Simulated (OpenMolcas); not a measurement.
Single-point calculation of BNH6 (part 1 of 4)

The run: single-point calculation of BNH6, SMILES [BH3-][NH3+]. Method and program: HF/ANO-RCC-VDZP, UHF, DKH2 (OpenMolcas 26.06).

The geometry comes from this level: PBE0-D4/def2-TZVP.

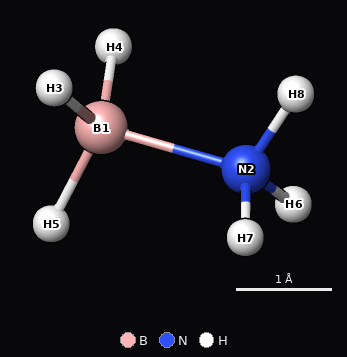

*The structure as given in the input (ball-and-stick view, seen at a tilt; atoms are numbered from 1 in the order of the input).*

Input file
```
&GATEWAY
 XBAS
 B.ANO-RCC-VDZP
 N.ANO-RCC-VDZP
 H.ANO-RCC-VDZP
 End of Basis
 ZMAT
 B1
 N2 1 1.638759
 H3 1 1.212228 2 105.26546
 H4 1 1.212215 3 113.3285 2 -114.50882
 H5 1 1.212161 4 113.33218 3 130.97902
 H6 2 1.01489 1 110.90891 5 59.9411
 H7 2 1.014951 6 107.99025 1 121.72399
 H8 2 1.014915 6 107.99934 7 116.54912
 End of ZMAT

&SEWARD
 Relativistic = R02E00

&SCF
 UHF
 Scramble = 0.25
 PrOrbitals = 0
```

Command:
```bash
export MOLCAS_MEM=1860
pymolcas step1.inp > step1.log
```

What the program printed
```
--- Start Module: gateway ---

                                              &GATEWAY

                       available to each process: 1.9 GB of memory, 1 thread

++    Symmetry information:
      ---------------------

                    Character Table for C1

                             E
                    a        1  x, y, xy, Rz, z, xz, Ry, yz, Rx, I
--

++    Basis set information:
      ----------------------

      Basis set label: B.ANO-RCC...3S2P1D.

      Electronic valence basis set:
      ------------------
      Associated Effective Charge   5.000000 au
      Associated Actual Charge      5.000000 au
      Nuclear Model: Point charge

      Shell  nPrim  nBasis  Cartesian Spherical Contaminant
         s      14       3        X
         p       9       2        X
         d       5       1                 X

      Basis set label: N.ANO-RCC...3S2P1D.

      Electronic valence basis set:
      ------------------
      Associated Effective Charge   7.000000 au
      Associated Actual Charge      7.000000 au
      Nuclear Model: Point charge

      Shell  nPrim  nBasis  Cartesian Spherical Contaminant
         s      14       3        X
         p       9       2        X
         d       4       1                 X

      Basis set label: H.ANO-RCC...2S1P.

      Electronic valence basis set:
      ------------------
      Associated Effective Charge   1.000000 au
      Associated Actual Charge      1.000000 au
      Nuclear Model: Point charge

      Shell  nPrim  nBasis  Cartesian Spherical Contaminant
         s       8       2        X
         p       4       1        X
--

++    Molecular structure info:
      -------------------------

                    ************************************************
                    **** Cartesian Coordinates / bohr, angstrom ****
                    ************************************************

     Center  Label                x              y              z                     x              y              z
        1      B1               0.000000       0.000000       0.000000              0.000000       0.000000       0.000000
        2      N2               0.000000       0.000000       3.096806              0.000000       0.000000       1.638759
        3      H3               2.209952       0.000000      -0.603143              1.169456       0.000000      -0.319169
        4      H4              -1.104884      -1.913955      -0.602964             -0.584679      -1.012821      -0.319075
        5      H5              -1.105050       1.913729      -0.602985             -0.584768       1.012702      -0.319086
        6      H6              -1.791570       0.001731       3.781259             -0.948058       0.000916       2.000956
        7      H7               0.897197       1.550789       3.781450              0.474776       0.820642       2.001057
        8      H8               0.894448      -1.552336       3.781349              0.473322      -0.821461       2.001004

                    ***************************************
                    *    InterNuclear Distances / bohr    *
                    ***************************************

               1 B1            2 N2            3 H3            4 H4            5 H5            6 H6
    1 B1       0.000000
    2 N2       3.096806        0.000000
    3 H3       2.290779        4.309699        0.000000
    4 H4       2.290754        4.309557        3.827709        0.000000
    5 H5       2.290652        4.309519        3.827741        3.827684        0.000000
    6 H6       4.184214        1.917864        5.935921        4.833508        4.832044        0.000000
    7 H7       4.184408        1.917979        4.832486        5.935979        4.833631        3.103071
    8 H8       4.184302        1.917911        4.833639        4.832214        5.935823        3.103195

               7 H7            8 H8
    7 H7       0.000000
    8 H8       3.103126        0.000000

                    *******************************************
                    *    InterNuclear Distances / angstrom    *
                    *******************************************

               1 B1            2 N2            3 H3            4 H4            5 H5            6 H6
    1 B1       0.000000
    2 N2       1.638759        0.000000
    3 H3       1.212228        2.280594        0.000000
    4 H4       1.212215        2.280519        2.025536        0.000000
    5 H5       1.212161        2.280499        2.025553        2.025523        0.000000
    6 H6       2.214191        1.014890        3.141154        2.557782        2.557008        0.000000
    7 H7       2.214293        1.014951        2.557241        3.141185        2.557847        1.642074
    8 H8       2.214237        1.014915        2.557852        2.557098        3.141102        1.642140

               7 H7            8 H8
    7 H7       0.000000
    8 H8       1.642103        0.000000

                    **************************************
                    *    Valence Bond Angles / degree    *
                    **************************************
                          Atom centers                 Phi
                      3 H3       1 B1       4 H4       113.33
                      3 H3       1 B1       5 H5       113.33
                      4 H4       1 B1       5 H5       113.33
                      6 H6       2 N2       7 H7       107.99
                      6 H6       2 N2       8 H8       108.00
                      7 H7       2 N2       8 H8       107.99
--

            Nuclear Potential Energy             40.75455645 au

--- Stop Module: gateway /rc=_RC_ALL_IS_WELL_ ---

--- Start Module: seward ---

                                              &SEWARD

                       available to each process: 1.9 GB of memory, 1 thread

               SEWARD will generate:
                  Multipole Moment integrals up to order  2
                  Kinetic Energy integrals
                  Nuclear Attraction integrals (point charge)
                  One-Electron Hamiltonian integrals
                  Velocity integrals
                  Relativistic Douglas-Kroll-Hess integrals:
                    - Parametrization         : EXP
                    - DKH order of Hamiltonian: 2
                    - DKH order of Properties : 0
                         - multipole moment operators
                         - electric potential operators
                         - contact operators
                  Orbital angular momentum around (  0.0000  -0.0000   1.7056 )
                  Velocity quadrupole around (  0.0000  -0.0000   1.7056 )
                  Atomic mean-field integrals
                  Two-Electron Repulsion integrals

                   Integrals are discarded if absolute value <: 1.00E-14
                   Integral cutoff threshold is set to       <: 1.00E-16

            Nuclear Potential Energy             40.75455645 au

      Basis set specifications :
      Symmetry species         a
      Basis functions           58

--- Stop Module: seward /rc=_RC_ALL_IS_WELL_ ---
--- Module seward spent 7 seconds ---

--- Start Module: scf ---

                                                &SCF

                       available to each process: 1.9 GB of memory, 1 thread

++    Input section:
      --------------

      Header of the integral files:

      Cartesian coordinates in angstrom:
      -----------------------------------------------------
      No.  Label        X            Y            Z
      -----------------------------------------------------
       1   B1         0.00000000   0.00000000   0.00000000
       2   N2         0.00000000   0.00000000   1.63875900
       3   H3         1.16945613   0.00000000  -0.31916937
       4   H4        -0.58467921  -1.01282123  -0.31907458
       5   H5        -0.58476753   1.01270196  -0.31908615
       6   H6        -0.94805802   0.00091578   2.00095626
       7   H7         0.47477611   0.82064205   2.00105694
       8   H8         0.47332166  -0.82146074   2.00100382
      -----------------------------------------------------
      Nuclear repulsion energy =   40.75455645
--

++    Orbital specifications:
      -----------------------

      Symmetry species               1
                                     a
      Frozen orbitals                0
      Occupied orbitals alpha        9
      Occupied orbitals beta         9
      Secondary orbitals alpha      49
      Secondary orbitals beta       49
      Deleted orbitals               0
      Total number of orbitals      58
      Number of basis functions     58
--

      Molecular charge                           0.000

++    Optimization specifications:
      ----------------------------

      SCF Algorithm: Conventional USCF
      D(i)-D(i-1) density differences are used
      Number of density matrices in core                 5
      Maximum number of NDDO SCF iterations            400
      Maximum number of HF SCF iterations              400
      Threshold for SCF energy change             1.00E-09
      Threshold for density matrix                1.00E-04
      Threshold for Fock matrix                   1.50E-04
      Threshold for linear dependence             1.00E-09
      Threshold at which DIIS is turned on        1.50E-01
      Maximum depth in the DIIS procedure                5
      Maximum depth in the BFGS Hessian update          30
      Threshold at which QNR/C2DIIS is turned on  7.50E-02
      Threshold for Norm(delta) (QNR/C2DIIS)      1.00E-03
      All orbitals punched on: UHFORB
--

      Input vectors read from INPORB
      Orbital file label: *Guess orbitals
      Start orbitals are scrambled in order to introduce symmetry breaking

++ Convergence information
                               UHF SCF        iterations: Energy and convergence statistics

Iter     Tot. SCF        One-elec.       Two-elec.     Energy      Max Dij or  Max Fij      DNorm      TNorm      AccCon     Time
         Energy          Energy          Energy        Change      Delta Norm                                                in Sec.
   1   -82.404247585  -188.823087669    65.664283634   0.00E+00    5.76E-01*   1.94E-01*    5.28E+00   5.77E+01   None         0.
   2   -76.525150318  -177.935998900    60.656292132   5.88E+00*   2.84E-01*   4.05E-01*    3.43E+01   5.58E+01   EDIIS        0.
   3   -82.665929974  -191.639319403    68.218832979  -6.14E+00*   4.86E-02*   2.60E-02*    1.43E+00   5.87E+01   EDIIS        0.
   4   -82.681310159  -190.717433347    67.281566738  -1.54E-02*   2.60E-02*   1.42E-02*    3.63E-01   5.84E+01   c2DIIS       0.
   5   -82.683684716  -191.130586149    67.692344983  -2.37E-03*   3.97E-02*   4.68E-03*    1.25E-01   5.85E+01   QNRc2DIIS    0.
   6   -82.684009658  -190.981476836    67.542910728  -3.25E-04*   1.48E-02*   2.75E-03*    5.54E-02   5.85E+01   QNRc2DIIS    0.
   7   -82.684096692  -191.028462978    67.589809836  -8.70E-05*   5.45E-03*   5.45E-04*    2.27E-02   5.85E+01   QNRc2DIIS    0.
   8   -82.684100997  -191.034054472    67.595397024  -4.31E-06*   1.05E-03*   1.04E-04     9.75E-03   5.85E+01   QNRc2DIIS    0.
   9   -82.684101171  -191.033375575    67.594717953  -1.74E-07*   2.33E-04    1.93E-05     1.90E-03   5.85E+01   QNRc2DIIS    0.
  10   -82.684101183  -191.033531961    67.594874328  -1.16E-08*   1.29E-04    8.80E-06     4.22E-04   5.85E+01   QNRc2DIIS    0.
  11   -82.684101186  -191.033508869    67.594851233  -2.87E-09*   5.05E-05    3.72E-06     2.10E-04   5.85E+01   QNRc2DIIS    0.
  12   -82.684101186  -191.033515985    67.594858349  -3.83E-10    1.00E-05    6.54E-07     9.02E-05   5.85E+01   QNRc2DIIS    0.

       Convergence after  12 Iterations
--

 *****************************************************************************************************************************
 *                                             SCF/KS-DFT Program, Final results                                             *
 *                                                       Final Results                                                       *
 *****************************************************************************************************************************

::    Total SCF energy                                -82.6841011862
      One-electron energy                            -191.0335159849
      Two-electron energy                              67.5948583487
      Nuclear repulsion energy                         40.7545564500
      Kinetic energy (interpolated)                    83.0482877743
      Virial theorem                                    0.9956147610
      Total spin, S(S+1)                                0.0000000000
      Total spin, S                                     0.0000000000
      Max non-diagonal density matrix element           0.0000022622
      Max non-diagonal Fock matrix element              0.0000003996

      No orbitals printed

++    Static properties:
      ------------------

      LoProp Charges per center

                   B1       N2       H3       H4       H5       H6       H7       H8
      Nuclear      5.0000   7.0000   1.0000   1.0000   1.0000   1.0000   1.0000   1.0000
      Electronic  -5.2911  -7.2911  -1.0600  -1.0600  -1.0600  -0.7459  -0.7459  -0.7459

      Total       -0.2911  -0.2911  -0.0600  -0.0600  -0.0600   0.2541   0.2541   0.2541
--

      No orbitals printed

++    Molecular charges:
      ------------------

      Mulliken charges per centre
      ---------------------------

                            B1                      N2                      H3                      H4                      H5                      H6
                     alpha        beta       alpha        beta       alpha        beta       alpha        beta       alpha        beta       alpha        beta
      Total        2.4550      2.4550      3.4154      3.4154      0.5705      0.5705      0.5705      0.5705      0.5705      0.5705      0.4727      0.4727
      Total              4.9100                  6.8308                  1.1410                  1.1410                  1.1410                  0.9455

      Charge            0.0900                  0.1692                 -0.1410                 -0.1410                 -0.1410                  0.0545

                            H7                      H8
                     alpha        beta       alpha        beta
      Total        0.4727      0.4727      0.4727      0.4727
      Total              0.9454                  0.9454

      Charge            0.0546                  0.0546

      Total electronic charge=   18.000000

      Total            charge=   -0.000000
--

++    Static properties:
      ------------------

      LoProp Charges per center

                   B1       N2       H3       H4       H5       H6       H7       H8
      Nuclear      5.0000   7.0000   1.0000   1.0000   1.0000   1.0000   1.0000   1.0000
      Electronic  -5.2911  -7.2911  -1.0600  -1.0600  -1.0600  -0.7459  -0.7459  -0.7459

      Total       -0.2911  -0.2911  -0.0600  -0.0600  -0.0600   0.2541   0.2541   0.2541
--

++    Natural Bond Order analysis
      ---------------------------
      Based on LoProp computed density
      -------------------------------------------------------------------------------------
      Atom A       Atom B       Bond Order
      -------------------------------------------------------------------------------------
      NBO located      0.990 non-bonded electrons on atom B1
      NBO located      0.995 non-bonded electrons on atom N2
      The remaining    9.455 electrons are to be considered as diffuse
--

++    Molecular orbitals:
      -------------------

      Title: Natural orbitals

      Molecular orbitals for symmetry species 1: a

          Orbital            1         2         3         4         5         6         7         8         9        10
          Energy          -15.6413   -7.5259   -1.2503   -0.7288   -0.7287   -0.7115   -0.5119   -0.4117   -0.4117    0.0597
          Occ. No.          2.0000    2.0000    2.0000    2.0000    2.0000    2.0000    2.0000    2.0000    2.0000    0.0000
```

Timing: the OpenMolcas run behind this (8 atoms in its input) took 12 s on one thread of AMD EPYC 7R43 (Zen 3). The host was shared with other jobs.
